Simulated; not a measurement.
# Interface layers in Al/LiF/Pt, part 2 of 8

Aim: how does a layer inserted at one face change the conductance of Al/LiF/Pt? The lower electrode is Al fcc(111), the upper one Pt fcc(111); the barrier is LiF rock salt(111) (Li and Li faces). In the first transport cell, after relaxation, the nearest pair of electrode and barrier is Al–Li at 2.71 Å, along the normal, at the lower face and Pt–Li at 2.42 Å, along the normal, at the upper one. Added layers are forced onto the same net, whatever their own spacing. All share a net of side 2.857 Å, which strains the lower electrode by +0.0 %, the upper one by +1.8 % and the barrier by -0.7 %, against typed lattice constants near PBE's. The first steps treat the bulk electrodes alone.

PBE DFT, plane waves, PAW files (the session's first sound run).

So far: The starting structure; Layer spacing of the electrode, electrode Al fcc(111), k-mesh 18×18×4.

### Step 3. The strained electrode, electrode Pt fcc(111), k-mesh 18×18×5

System of this step: Pt. It takes space group R-3m (No. 166, trigonal). Conventional cell: a = 2.857 Å, b = 2.857 Å, c = 6.791 Å, α = 90.00°, β = 90.00°, γ = 120.00°. Nearest to Pt lie 12 Pt at 2.80 to 2.86 Å.

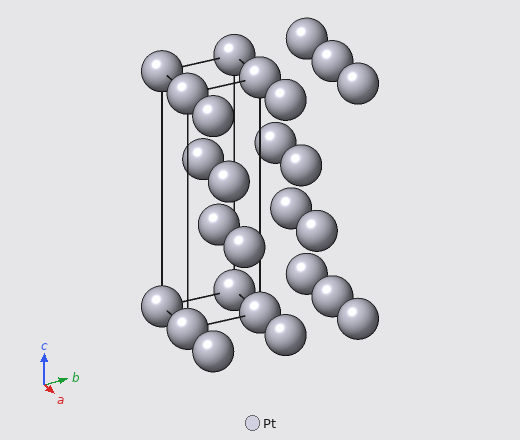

The cell of this step (platinum light grey). 2×2×1 cells are drawn. Some periodic images of atoms are drawn too.

The electrode is held to the junction's net and relaxed along the normal; its spacing is used for the ideal lead layers.

The input, input.yaml:

```yaml
crystal:
  lattice:
    - [2.857, 0.0, 0.0]
    - [-1.4285, 2.4742345786, 0.0]
    - [0.0, 0.0, 6.7908763637]
  atoms:
    - { symbol: Pt, position: [0.0, 0.0, 0.0] }
    - { symbol: Pt, position: [0.3333333333, 0.6666666667, 0.3333333333] }
    - { symbol: Pt, position: [0.6666666667, 0.3333333333, 0.6666666667] }
kpoints:
  mp_grid: { grid: [18, 18, 5] }
scf:
  occupations: { method: fermi_dirac, width: 0.1 }
  max_iter: 150
hamiltonian:
  xc: pbe
relax:
  f_tol: 0.01
  max_steps: 40
  cell: { fix: [a, b, angles] }
```

Started as:

```sh
$ dft run input.yaml --threads 4 --pin off --max-ram 12288MiB --backend cpu --events-out ev --progress --plain --runs-dir out
```

Numbers of over 12 decimals in the logs are rounded to 6 here.

What it wrote:

```text
[...]
Crystal: 3 atoms, lattice volume = 48.004 Å³
Basis set: ecut = 420 eV, 935 PW (Γ), exchange–correlation on 40×40×96 points (8 copies of the dense FFT grid, shifted against one another)
Bands: 33, of which v1, the nominal top of the filled ones, is band 27 counted from 1 (26 counted from 0)
Symmetry: 36 space group operations
[...]
k-points: 165 of 1620
[...]
SCF iter   1: F=—  HF=-37569.103879 eV  |F-HF|=—  |Δ(HF+E_count)|=         —  Δρ=3.13e-3  dr2=8.12e-4  ethr=1.77e-3  ⟨swp⟩=5.1  Hψ=18890  notcnv=0
[...]
SCF iter   6: F=-37569.107746 eV  HF=-37569.107746 eV  |F-HF|=3.71e-10  |Δ(HF+E_count)|=   1.80e-9  Δρ=2.71e-6  dr2=2.37e-9  ethr=6.10e-11  ⟨swp⟩=2.0  Hψ=17115  notcnv=0
SCF 1 converged in 6 iterations: F = -37569.107746 eV  dr2 = 2.37e-9
[...]
relax step   1: F+E_penalty+E_count = -37569.10774569 eV  Δ(F+E_penalty+E_count) = +0.000e0 eV  max|allowed force component| = 2.010e-28 eV/Å  Δτ_max = 0.0000 Å  P = -4.705 GPa  Ω = 48.004 Å³  fix = [a, b, alpha, beta, gamma]  reactions: a -5.955, b -5.955 GPa  (6 SCF iters, dr2 threshold 1.00e-7 eV, accepted)
Crystal: 3 atoms, lattice volume = 47.408 Å³
Basis set: ecut = 420 eV, 923 PW (Γ), exchange–correlation on 40×40×96 points (8 copies of the dense FFT grid, shifted against one another)
[...]
SCF iter   6: F=-37569.108131 eV  HF=-37569.108131 eV  |F-HF|=4.37e-11  |Δ(HF+E_count)|=   1.90e-9  Δρ=1.43e-6  dr2=6.62e-10  ethr=2.05e-11  ⟨swp⟩=1.3  Hψ=14228  notcnv=0
SCF 2 converged in 6 iterations: F = -37569.108131 eV  dr2 = 6.62e-10
relax step   2: F+E_penalty+E_count = -37569.10813146 eV  Δ(F+E_penalty+E_count) = -3.858e-4 eV  max|allowed force component| = 6.570e-27 eV/Å  Δτ_max = 0.0000 Å  P = -1.652 GPa  Ω = 47.408 Å³  energy of the carried Pulay correction = +2.655e-4 eV  fix = [a, b, alpha, beta, gamma]  reactions: a -3.594, b -3.594 GPa  (6 SCF iters, dr2 threshold 3.00e-7 eV, accepted)
Crystal: 3 atoms, lattice volume = 47.708 Å³
[...]
SCF iter   6: F=-37569.109998 eV  HF=-37569.109998 eV  |F-HF|=7.28e-12  |Δ(HF+E_count)|=  6.69e-10  Δρ=7.22e-7  dr2=1.87e-10  ethr=6.08e-12  ⟨swp⟩=1.0  Hψ=14026  notcnv=0
SCF 3 converged in 6 iterations: F = -37569.109998 eV  dr2 = 1.87e-10
relax step   3: F+E_penalty+E_count = -37569.10999801 eV  Δ(F+E_penalty+E_count) = -1.867e-3 eV  max|allowed force component| = 1.493e-27 eV/Å  Δτ_max = 0.0000 Å  P = -3.229 GPa  Ω = 47.708 Å³  energy of the carried Pulay correction = +1.316e-4 eV  fix = [a, b, alpha, beta, gamma]  reactions: a -4.809, b -4.809 GPa  (6 SCF iters, dr2 threshold 3.00e-7 eV, accepted)
[...]
relax step   4: F+E_penalty+E_count = -37569.11000402 eV  Δ(F+E_penalty+E_count) = -6.009e-6 eV  max|allowed force component| = 2.946e-28 eV/Å  Δτ_max = 0.0000 Å  P = -3.183 GPa  Ω = 47.699 Å³  energy of the carried Pulay correction = +1.356e-4 eV  fix = [a, b, alpha, beta, gamma]  reactions: a -4.774, b -4.774 GPa  (7 SCF iters, dr2 threshold 1.19e-8 eV, accepted)
[...]
SCF iter   8: F=-37569.109866 eV  HF=-37569.109866 eV  |F-HF|=7.28e-12  |Δ(HF+E_count)|=  7.28e-12  Δρ=1.46e-10  dr2=4.61e-18  ethr=1.00e-12  ⟨swp⟩=1.5  Hψ=11882  notcnv=0
SCF 5 converged in 8 iterations: F = -37569.109866 eV  dr2 = 4.61e-18
relax step   5: F+E_penalty+E_count = -37569.10986604 eV  Δ(F+E_penalty+E_count) = +1.380e-4 eV  max|allowed force component| = 1.062e-28 eV/Å  Δτ_max = 0.0000 Å  P = -3.180 GPa  Ω = 47.699 Å³  fix = [a, b, alpha, beta, gamma]  reactions: a -4.772, b -4.772 GPa  stress off target by 3.04e-3 GPa on what of the cell is left free  SCF on the basis re-selected at this cell (its energy is not comparable with the rows above)  (8 SCF iters)
[...]
SCF converged after 8 iterations
Free energy (F): -37569.109866 eV
[...]
Internal energy: -37568.935963 eV  (E = F + TS)
E sigma→0 (E₀):  -37569.022915 eV
Entropy (-TS):   -0.173903 eV (-57.968 meV/atom)
Fermi energy:    21.806875 eV
[...]
--- Stress (GPa, compression-positive) ---
       -4.771997       0.000000      -0.000000
        0.000000      -4.771997       0.000000
       -0.000000       0.000000       0.003041
  P = ⅓ Tr σ = -3.1803 GPa (-31.803 kbar)
--- Relaxed structure (4 steps of the walk, 4 accepted, 1 SCFs on fresh bases) ---
[...]
cell:  # Å, volume = 47.6989 Å³
    - [2.857000, 0, 0]
    - [-1.428500, 2.474235, 0]
    - [0, 0, 6.747725]
  atoms:
    - { symbol: Pt, position: [0, 0, 0.0] }
    - { symbol: Pt, position: [0.333333, 0.666667, 0.333333] }
    - { symbol: Pt, position: [0.666667, 0.333333, 0.666667] }
```

Elapsed: 14 s, on 4 threads of Arm Neoverse V1, shared host; peak memory 0.48 GiB; 54 s of CPU time.

Relaxation path:

```
step  energy less that of the first step (eV)  largest force component (eV/Å)  pressure (GPa)  volume (Å³)
   1                                   0.0000                          0.0000           -4.70        48.00
   2                                  -0.0004                          0.0000           -1.65        47.41
   3                                  -0.0023                          0.0000           -3.23        47.71
   4                                  -0.0023                          0.0000           -3.18        47.70
  5*                                  -0.0021                          0.0000           -3.18        47.70
```

Relaxation steps marked * repeat the geometry before them on a plane-wave basis chosen anew for their cell, so energy and pressure can jump there.

Forces are held to the 36 operations that the run works with; a distortion that breaks them can't arise in this run.

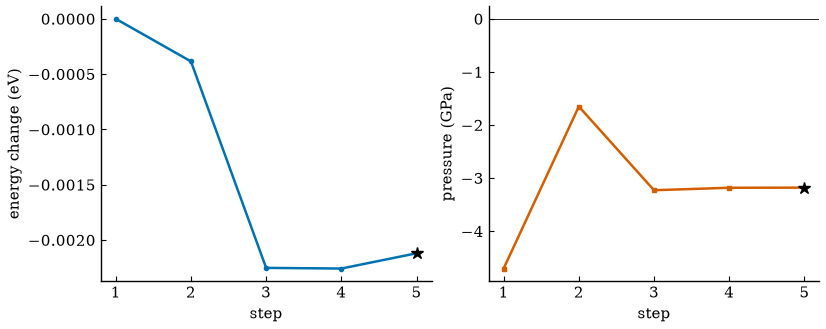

Energy and pressure along the relaxation. Stars mark steps on a basis chosen anew.

```
conventional cell, symmetrised  before  after  change
                         a (Å)   2.857  2.857  -0.0 %
                         b (Å)   2.857  2.857  -0.0 %
                         c (Å)   6.791  6.748  -0.6 %
              volume (Å³/atom)   16.00  15.90  -0.6 %
```

The relaxed structure:

```cif
data_structure
_symmetry_space_group_name_H-M 'P 1'
_symmetry_Int_Tables_number 1
_cell_length_a 2.8570
_cell_length_b 2.8570
_cell_length_c 6.7477
_cell_angle_alpha 90.000
_cell_angle_beta 90.000
_cell_angle_gamma 120.000
_cell_volume 47.70
loop_
_atom_site_label
_atom_site_type_symbol
_atom_site_fract_x
_atom_site_fract_y
_atom_site_fract_z
_atom_site_occupancy
Pt1 Pt 0.00000 0.00000 0.00000 1
Pt2 Pt 0.33333 0.66667 0.33333 1
Pt3 Pt 0.66667 0.33333 0.66667 1
```

This step gave:

| Item | Value |
| --- | --- |
| free energy | -37569.1099 eV |
| Fermi energy | 21.81 eV |
| pressure | -3.180 GPa |

(Continued in part 3 of 8.)

[Logs are printed without paths, hosts, clocks, repeated set-up lines and the standing remarks that a program may print on its own settings, such as how far it seeks lower states.]

[Hosts, paths, dates, database ids (printed as entryN), source tags and the programs' standing remarks are cut or masked in the printed files.]
